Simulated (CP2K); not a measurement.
# [VCl2O2]− ([VO2Cl2]-) at GFN1-xTB

Aim: the energy change on altering one bond length of [VCl2O2]− ([VO2Cl2]-) at GFN1-xTB, from 2 runs. 

Program for the calculation: CP2K 2026.2.

5 further runs of the same task are left out: 2 that didn't finish, 3 set aside as unsound or not needed.

## Step 1: The molecule

The species is [VCl2O2]− (5 atoms), meant as a singlet with charge -1. SMILES: `[O]=[V-](=[O])([Cl])[Cl]`. The shape comes from GFN2-xTB, which is rough for such elements, and wasn't checked as a minimum.

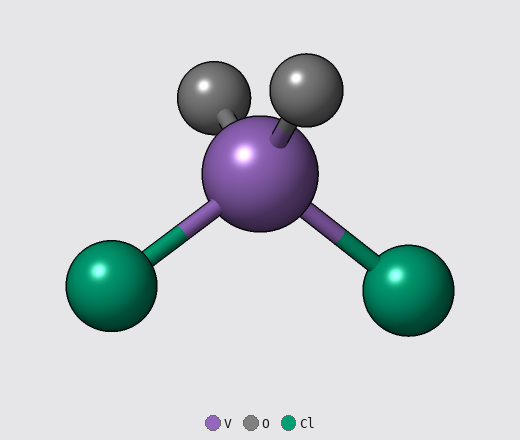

The structure, seen from a chosen angle (vanadium purple, oxygen grey, chlorine teal).

## Step 2: Energy and gradient at GFN1-xTB

File gas.inp:

```
&GLOBAL
  PROJECT gas
  RUN_TYPE ENERGY_FORCE
  PRINT_LEVEL MEDIUM
&END GLOBAL

&FORCE_EVAL
  METHOD QUICKSTEP
  &DFT
    CHARGE -1
    ! Quickstep
    &QS
      METHOD XTB
      EPS_DEFAULT 1.0E-10
      &XTB
        GFN_TYPE TBLITE
        &TBLITE
          METHOD GFN1
        &END TBLITE
        CHECK_ATOMIC_CHARGES F
      &END XTB
    &END QS
    ! isolated system
    &POISSON
      PERIODIC NONE
      POISSON_SOLVER ANALYTIC
    &END POISSON
    ! self-consistent field
    &SCF
      SCF_GUESS ATOMIC
      EPS_SCF 1.0E-07
      MAX_SCF 150
      ADDED_MOS 4
      &DIAGONALIZATION
        ALGORITHM STANDARD
      &END DIAGONALIZATION
      &MIXING
        METHOD DIRECT_P_MIXING
        ALPHA 0.4
      &END MIXING
      &SMEAR ON
        METHOD FERMI_DIRAC
        ELECTRONIC_TEMPERATURE [K] 300
      &END SMEAR
    &END SCF
    &PRINT
      &MOMENTS
        PERIODIC F
        REFERENCE COM
        MAX_MOMENT 1
      &END MOMENTS
      &MO ON
        ENERGIES T
        OCCUPATION_NUMBERS T
        NDIGITS 6
        &EACH
          QS_SCF 0
        &END EACH
        ADD_LAST NUMERIC
      &END MO
      &HIRSHFELD OFF
      &END HIRSHFELD
    &END PRINT
  &END DFT
  &SUBSYS
    &CELL
      ABC 14.4 15.4 14.2
      PERIODIC NONE
    &END CELL
    &COORD
      SCALED T
      V    0.48500764   0.49974870   0.47089225
      O    0.48173819   0.49889156   0.57878873
      O    0.58380069   0.50028896   0.43069437
      Cl   0.41619931   0.60963831   0.42326197
      Cl   0.41665069   0.39036169   0.42121127
    &END COORD
  &END SUBSYS
  &PRINT
    &FORCES ON
    &END FORCES
  &END PRINT
&END FORCE_EVAL
```

Run with:

```sh
$ OMP_NUM_THREADS=1 cp2k.psmp -i gas.inp > gas.out 2>&1
```

The log of the run:

```text
CP2K| version string:                                       CP2K version 2026.2
[...]
 GLOBAL| Method name                                                        CP2K
[...]
 GLOBAL| Run type                                                   ENERGY_FORCE
[...]
                             - Atoms:                                          5
[...]
                             - Spherical basis functions:                     35
[...]
 Number of electrons:                                                         32
[...]
  *** SCF run converged in    47 steps ***
[...]
  Fermi energy:                                                -0.22557070887587
[...]
 TB_DIPOLE| Moment [Debye]         -1.93919140       0.00802257      -1.35441232
 TB_DIPOLE| Derivative [a.u.]       0.00000000       0.00000000       0.00000000
[...]
 ENERGY| Total FORCE_EVAL ( QS ) energy [hartree]            -19.723934627999657
 FORCES| Atomic forces [hartree/bohr]
 FORCES|   Atom     x               y               z               |f|
 FORCES|      1  1.72547145E-02 -8.93215848E-05  1.20437743E-02   2.10424726E-02
 FORCES|      2 -1.90046512E-03 -5.31931805E-05  4.70147892E-03   5.07134116E-03
 FORCES|      3  3.80340185E-03  8.11024632E-06 -3.38709537E-03   5.09297030E-03
 FORCES|      4 -9.63370593E-03  1.29965021E-02 -6.57855743E-03   1.74640996E-02
 FORCES|      5 -9.52394533E-03 -1.28620975E-02 -6.77960044E-03   1.73810837E-02
 FORCES| Sum    -3.98986399E-17 -6.93889390E-18  5.63785130E-17
 FORCES| Total atomic force                                       6.94160388E-17
[...]
```

It took 0.48 s on 1 thread of Arm Neoverse N1, shared host; peak memory 0.14 GiB.

## Step 3: The distorted shape

File calc.inp:

```
&GLOBAL
   PROJECT calc
   RUN_TYPE ENERGY_FORCE
   PRINT_LEVEL MEDIUM
&END GLOBAL

&FORCE_EVAL
   METHOD Quickstep
   &DFT
      CHARGE -1
      ! Quickstep
      &QS
         METHOD XTB
         EPS_DEFAULT 1.0E-10
         &XTB
            GFN_TYPE TBLITE
            &TBLITE
               METHOD GFN1
            &END TBLITE
            CHECK_ATOMIC_CHARGES F
         &END XTB
      &END QS
      &POISSON
         PERIODIC NONE
         POISSON_SOLVER ANALYTIC
      &END POISSON
      ! self-consistent field
      &SCF
         SCF_GUESS ATOMIC
         EPS_SCF 1.0E-07
         MAX_SCF 150
         ADDED_MOS 4
         &DIAGONALIZATION
            ALGORITHM STANDARD
         &END DIAGONALIZATION
         &MIXING
            METHOD DIRECT_P_MIXING
            ALPHA 0.4
         &END MIXING
         &SMEAR ON
            METHOD FERMI_DIRAC
            ELECTRONIC_TEMPERATURE [K] 300
         &END SMEAR
      &END SCF
      &PRINT
         &MOMENTS
            PERIODIC F
            REFERENCE COM
            MAX_MOMENT 1
         &END MOMENTS
         &MO ON
            ENERGIES T
            OCCUPATION_NUMBERS T
            NDIGITS 6
            &EACH
               QS_SCF 0
            &END EACH
            ADD_LAST NUMERIC
         &END MO
         &HIRSHFELD OFF
         &END HIRSHFELD
      &END PRINT
   &END DFT
   ! atoms, cell and kinds
   &SUBSYS
      ! vacuum box
      &CELL
         ABC 14.9 15.4 14.3
         PERIODIC NONE
      &END CELL
      &COORD
         SCALED T
         V    0.46880201   0.49974870   0.47337290
         O    0.46564228   0.49889156   0.58051486
         O    0.59769732   0.50047805   0.41948514
         Cl   0.40230268   0.60963831   0.42607570
         Cl   0.40273893   0.39036169   0.42403934
      &END COORD
   &END SUBSYS
   ! extra output
   &PRINT
      &FORCES ON
      &END FORCES
   &END PRINT
&END FORCE_EVAL
```

Run with:

```sh
$ OMP_NUM_THREADS=1 cp2k.psmp -i calc.inp > calc.out 2>&1
```

The log of the run:

```text
CP2K| version string:                                       CP2K version 2026.2
[...]
 GLOBAL| Method name                                                        CP2K
[...]
 GLOBAL| Run type                                                   ENERGY_FORCE
[...]
                             - Atoms:                                          5
[...]
                             - Spherical basis functions:                     35
[...]
 Number of electrons:                                                         32
[...]
  *** SCF run converged in    80 steps ***
[...]
  Fermi energy:                                                -0.24749298657946
[...]
 TB_DIPOLE| Moment [Debye]         -3.79421755      -0.00078097      -0.83388626
 TB_DIPOLE| Derivative [a.u.]       0.00000000       0.00000000       0.00000000
[...]
 ENERGY| Total FORCE_EVAL ( QS ) energy [hartree]            -19.642981498547567
 FORCES| Atomic forces [hartree/bohr]
 FORCES|   Atom     x               y               z               |f|
 FORCES|      1  8.76802150E-02  3.71145023E-04 -2.20730405E-02   9.04166852E-02
 FORCES|      2  4.08349979E-03 -2.19372398E-05  2.64125823E-03   4.86330102E-03
 FORCES|      3 -8.21226538E-02 -4.92978132E-04  3.28441766E-02   8.84483647E-02
 FORCES|      4 -4.86280236E-03  1.06289741E-02 -6.62558067E-03   1.34357827E-02
 FORCES|      5 -4.77825868E-03 -1.04852038E-02 -6.78681362E-03   1.33728117E-02
 FORCES| Sum    -1.56125113E-17  1.04083409E-17  1.73472348E-17
 FORCES| Total atomic force                                       2.55540725E-17
[...]
```

It took 0.54 s on 1 thread of Arm Neoverse N1, shared host; peak memory 0.14 GiB.

## Step 4: Summary of results

At GFN1-xTB:

| quantity | value |
| --- | --- |
| first shape: total energy | -19.72393 Eh |
| first shape: HOMO energy | -8.41 eV |
| first shape: LUMO energy | -5.26 eV |
| first shape: HOMO–LUMO gap | 3.15 eV |
| first shape: largest force on an atom | 1.082 eV/Å |
| distorted shape: total energy | -19.64298 Eh |
| distorted shape: HOMO energy | -7.53 eV |
| distorted shape: LUMO energy | -5.94 eV |
| distorted shape: HOMO–LUMO gap | 1.59 eV |
| distorted shape: largest force on an atom | 4.649 eV/Å |
| energy change with the V1–O3 bond stretched from 1.533 to 2.069 Å | 2.203 eV |

With the V1–O3 bond stretched from 1.533 to 2.069 Å the energy rises by 2.20 eV (213 kJ/mol). The first shape isn't relaxed at this level, so the change isn't measured from a minimum. The largest force (first shape) is 1.08 eV/Å: the shape isn't a stationary point for this species at this level.
